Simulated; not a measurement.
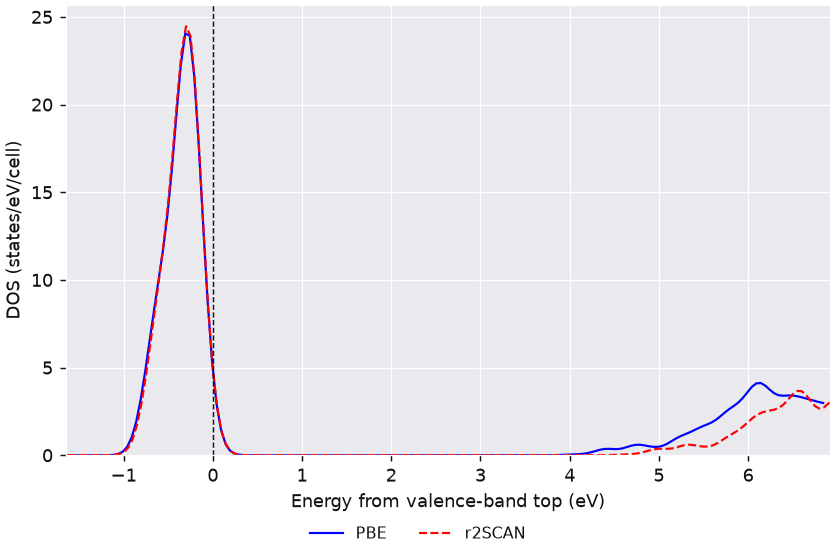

Total densities of states of RbBr, space group P2_1/m (No. 11), 4 atoms in the cell, h-MgO (five-fold) type, shear (xy) strain +2.6%, by two methods on the same cell. The curves are built from the levels of the k mesh with Gaussians 0.3 eV wide, which also blur the band edges. Each is counted from its own valence-band top.

### How do the methods compare?

PBE gives a gap of 4.06 eV and r2SCAN gives a gap of 4.65 eV.

Settings. PBE: DFT, PBE, plane waves, PAW, no spin polarisation, 6×6×4 k mesh, 420 eV cutoff, Fermi-Dirac smearing of 0.02 eV. r2SCAN: DFT, r2SCAN, plane waves, PAW, no spin polarisation, 6×6×4 k mesh, 500 eV cutoff.

Wall-clock times with 4 atoms in the input: PBE single point, 9.4 s; r2SCAN single point, 22 s. They ran on 4 threads (processor not recorded). This isn't a like-for-like benchmark. The program was a development build.
